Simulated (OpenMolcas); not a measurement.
**HBr (hydrogen bromide), step by step**

Aim: a single-point energy (HF/ANO-S-MB), then the vertical excitations (CASSCF(8,5)/ANO-S-VDZP), then the vertical excitations (CASPT2(8,5)/ANO-S-VDZP) of HBr (hydrogen bromide). 

The calculation is run with OpenMolcas 26.06.

## Step 1: The system as given

The species is HBr (2 atoms), meant as a singlet with charge 0. SMILES: `Br`. The shape is that of a GFN2-xTB optimisation.

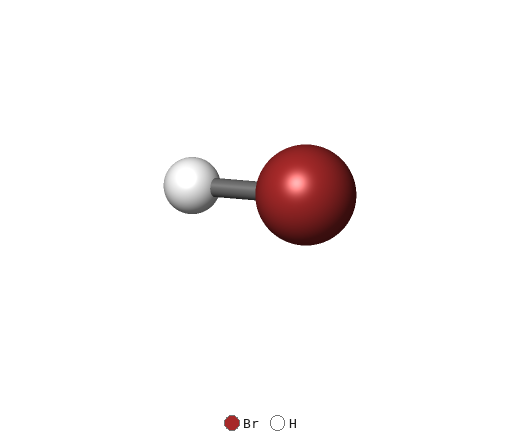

Viewed from a chosen angle; bromine red, hydrogen white.

## Step 2: The energy at HF/ANO-S-MB (run 1)

Input file step1.input:

```
&GATEWAY
Coord
2
angstrom
Br      -0.594900       0.214950      -0.300840
H        0.594900      -0.214950       0.300840
Basis=ANO-S-MB
Group=NoSym
&SEWARD
&SCF
PrOrbitals=1 1
```

The run is started by

```
$ export MOLCAS_MEM=1860
$ pymolcas step1.input > step1.log
```

The program printed:

```text
--- Start Module: gateway ---
[...]
--- Stop Module: gateway /rc=_RC_ALL_IS_WELL_ ---
--- Start Module: seward ---
[...]
      Basis functions           19
--- Stop Module: seward /rc=_RC_ALL_IS_WELL_ ---
--- Start Module: scf ---
[...]
       Convergence after   5 Iterations
[...]
::    Total SCF energy                              -2572.9836474631
[...]
      Total spin, S                                     0.0000000000
[...]
      Total electronic charge=   36.000000
      Total            charge=   -0.000000
[...]
      Dipole Moment (debye):
      Origin of the operator (angstrom)=   -0.5799    0.2095   -0.2933
                   X=  1.0018E+00               Y= -3.6198E-01               Z=  5.0661E-01           Total=  1.1795E+00
      Quadrupole Moment (debye*angstrom):
[...]
--- Stop Module: scf /rc=_RC_ALL_IS_WELL_ ---
[...]
```

Wall time 1.9 s (1 thread of Arm Neoverse V1, shared host); peak memory 0.37 GiB.

## Step 3: The vertical excitations at CASSCF(8,5)/ANO-S-VDZP (RICD fitting, 3 states averaged) (run 2)

Input file step2.input:

```
* BrH CASSCF

&GATEWAY
  Coord
  2
  angstrom
  Br      -0.594900       0.214950      -0.300840
  H        0.594900      -0.214950       0.300840
  Basis = ANO-S-MB
  Group = NoSym

&SEWARD

&RASSCF
  FileOrb = $CurrDir/step1.ScfOrb
  Spin = 1
  Nactel = 8 0 0
  Inactive = 14
  Ras2 = 5
  CIRoot = 3 3 1
  OrbListing = Nothing
>>> COPY $Project.RunFile RUNFIL1
>>> COPY $Project.RasOrb INPORB

&GATEWAY
  Coord
  2
  angstrom
  Br      -0.594900       0.214950      -0.300840
  H        0.594900      -0.214950       0.300840
  Basis = ANO-S-VDZP
  Group = NoSym
  RICD

&SEWARD
>>> COPY $Project.RunFile RUNFIL2

&EXPBAS

&RASSCF
  FileOrb = $Project.ExpOrb
  Spin = 1
  Nactel = 8 0 0
  Inactive = 14
  Ras2 = 5
  CIRoot = 3 3 1
  OrbListing = Nothing
  OrbAppear = Compact
```

The run is started by

```
$ export MOLCAS_MEM=1860
$ pymolcas step2.input > step2.log
```

The program printed:

```text
--- Start Module: gateway ---
[...]
      Basis functions           19
[...]
      Number of active orbitals                  5
[...]
      Spin quantum number                      0.0
[...]
      Active orbitals                            5
[...]
      Number of CSFs                            15
[...]
      Number of root(s) required                 3
[...]
      Convergence after  4 iterations
[...]
      printout of CI-coefficients larger than  0.05 for root  1
      energy=   -2573.000789
      conf/sym  11111     Coeff  Weight
             1  22220  -0.97474 0.95012
             7  2u22d  -0.19646 0.03860
            13  20222   0.10220 0.01044
[...]
      Natural orbitals and occupation numbers for root  1
      sym 1:   1.999351   1.971095   1.999602   1.999602   0.030350
      Natural orbitals and occupation numbers for root  2
      sym 1:   2.000000   2.000000   1.000000   2.000000   1.000000
      Natural orbitals and occupation numbers for root  3
      sym 1:   2.000000   2.000000   2.000000   1.000000   1.000000
      ************************************************************************************************************************
      *                                                    Final results                                                     *
[...]
::    RASSCF root number  1 Total energy:  -2573.00078927
::    RASSCF root number  2 Total energy:  -2572.66231934
::    RASSCF root number  3 Total energy:  -2572.66231934
[...]
      Basis functions           32
[...]
--- Start Module: expbas ---
[...]
      Convergence after 10 iterations
[...]
      Natural orbitals and occupation numbers for root  1
      sym 1:   1.999604   1.988106   1.999452   1.999452   0.013386
      Natural orbitals and occupation numbers for root  2
      sym 1:   2.000000   2.000000   2.000000   1.000000   1.000000
      Natural orbitals and occupation numbers for root  3
      sym 1:   2.000000   2.000000   1.000000   2.000000   1.000000
      ************************************************************************************************************************
      *                                                    Final results                                                     *
[...]
::    RASSCF root number  1 Total energy:  -2573.03542480
::    RASSCF root number  2 Total energy:  -2572.77667951
::    RASSCF root number  3 Total energy:  -2572.77667951
[...]
      Dipole Moment (debye):
      Origin of the operator (angstrom)=   -0.5799    0.2095   -0.2933
                   X= -1.3040E+00               Y=  4.7118E-01               Z= -6.5945E-01           Total=  1.5354E+00
      Quadrupole Moment (debye*angstrom):
[...]
```

It took 6.3 s on 1 thread of Arm Neoverse V1, shared host; peak memory 0.37 GiB.

The roots found:

| excited state | energy (eV) |
| --- | --- |
| 1 | 7.041 |
| 2 | 7.041 |

## Step 4: The vertical excitations at CASPT2(8,5)/ANO-S-VDZP (RICD fitting, ipea shift 0.25 Eh, pt2 variant MS, 3 states averaged) (run 3)

Input file step3.input:

```
>>> EXPORT MOLCAS_PRINT=2

&GATEWAY
  Coord
  2
  angstrom
  Br      -0.594900       0.214950      -0.300840
  H        0.594900      -0.214950       0.300840
  Basis
  ANO-S-VDZP
  Group
  NoSym
  RICD

&SEWARD

&RASSCF
  FileOrb
  $CurrDir/step2.RasOrb
  Spin
  1
  Nactel
  8 0 0
  Inactive
  14
  Ras2
  5
  CIRoot
  3 3 1
  OrbListing
  Nothing
  OrbAppear
  Compact

&CASPT2
  Multistate
  all
  Imaginary
  0.2

&RASSI
  NrOfJobIphs
  1 all
  IphNames
  JOBMIX
  EJob
```

The run is started by

```
$ export MOLCAS_MEM=1860
$ pymolcas step3.input > step3.log
```

The program printed:

```text
--- Start Module: gateway ---
[...]
--- Stop Module: gateway /rc=_RC_ALL_IS_WELL_ ---
[...]
      Basis functions           32
[...]
      Number of active orbitals                  5
[...]
      Spin quantum number                      0.0
[...]
      Active orbitals                            5
[...]
      Number of CSFs                            15
[...]
      Number of root(s) required                 3
[...]
      Convergence after  4 iterations
[...]
      printout of CI-coefficients larger than  0.05 for root  1
      energy=   -2573.035425
      conf/sym  11111     Coeff  Weight
             1  22220   0.98849 0.97712
             7  2u22d   0.13138 0.01726
            13  20222  -0.06678 0.00446
[...]
      Natural orbitals and occupation numbers for root  1
      sym 1:   1.999604   1.988106   1.999452   1.999452   0.013386
      Natural orbitals and occupation numbers for root  2
      sym 1:   2.000000   2.000000   2.000000   1.000000   1.000000
      Natural orbitals and occupation numbers for root  3
      sym 1:   2.000000   2.000000   1.000000   2.000000   1.000000
      ************************************************************************************************************************
      *                                                    Final results                                                     *
[...]
::    RASSCF root number  1 Total energy:  -2573.03542478
::    RASSCF root number  2 Total energy:  -2572.77667952
[...]
      Total electronic charge=   36.000000
      Total            charge=   -0.000000
[...]
      Dipole Moment (debye):
      Origin of the operator (angstrom)=   -0.5799    0.2095   -0.2933
                   X= -1.3041E+00               Y=  4.7119E-01               Z= -6.5946E-01           Total=  1.5354E+00
      Quadrupole Moment (debye*angstrom):
[...]
--- Start Module: caspt2 ---
[...]
::    MS-CASPT2 Root  3     Total energy:  -2572.90106902
[...]
--- Stop Module: caspt2 /rc=_RC_ALL_IS_WELL_ ---
--- Start Module: rassi ---
[...]
::    RASSI State    1     Total energy:   -2573.15882949035040
::    RASSI State    2     Total energy:   -2572.90106901770196
::    RASSI State    3     Total energy:   -2572.90106901529543
[...]
  SPIN-FREE ENERGIES:
  (Shifted by EMIN (a.u.) =      -2573.1588294904)
 SF State       Relative EMIN(au)   Rel lowest level(eV)    D:o, cm**(-1)
     1             0.0000000000        0.0000000000              0.0000
     2             0.2577604726        7.0140197802          56571.8847
     3             0.2577604751        7.0140198457          56571.8852
[...]
--- Stop Module: rassi /rc=_RC_ALL_IS_WELL_ ---
[...]
```

It took 4.2 s on 1 thread of Arm Neoverse V1, shared host; peak memory 0.14 GiB.

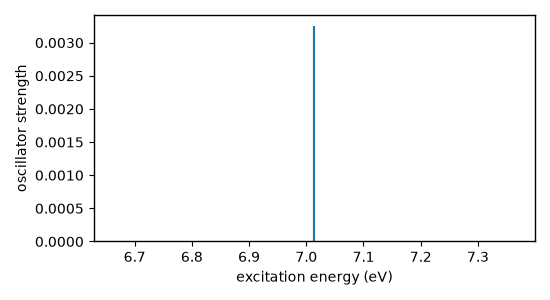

Vertical excitations as sticks.

The roots found:

| excited state | energy (eV) | strength |
| --- | --- | --- |
| 1 | 7.014 | 0.0033 |
| 2 | 7.014 | 0.0033 |

## Step 5: What came out

```
                                                                        quantity           value
                                                run 1, HF/ANO-S-MB: total energy  -2572.98365 Eh
                                               run 1, HF/ANO-S-MB: dipole moment          1.18 D
                                                 run 1, HF/ANO-S-MB: HOMO energy       -12.47 eV
                                                 run 1, HF/ANO-S-MB: LUMO energy         6.19 eV
                                               run 1, HF/ANO-S-MB: HOMO–LUMO gap        18.65 eV
                  run 2, CASSCF(8,5)/ANO-S-VDZP: energy of the lowest of 3 roots  -2573.03542 Eh
                   run 2, CASSCF(8,5)/ANO-S-VDZP: dipole moment (CASSCF density)          0.96 D
run 2, CASSCF(8,5)/ANO-S-VDZP: lowest excitation energy within this active space         7.04 eV
                  run 3, CASPT2(8,5)/ANO-S-VDZP: energy of the lowest of 3 roots  -2573.15883 Eh
                   run 3, CASPT2(8,5)/ANO-S-VDZP: dipole moment (CASSCF density)          0.96 D
run 3, CASPT2(8,5)/ANO-S-VDZP: lowest excitation energy within this active space         7.01 eV
```

The orbitals (run 2, CASSCF(8,5)/ANO-S-VDZP) are averaged over several states, so each root lies above its own optimum (it can stand above Hartree-Fock), and forces and dipoles share that bias. The basis has no diffuse functions, so Rydberg states are missing or pushed up, and the true lowest state may lie lower. The orbitals (run 3, CASPT2(8,5)/ANO-S-VDZP) are averaged over several states, so each root lies above its own optimum (it can stand above Hartree-Fock), and forces and dipoles share that bias.
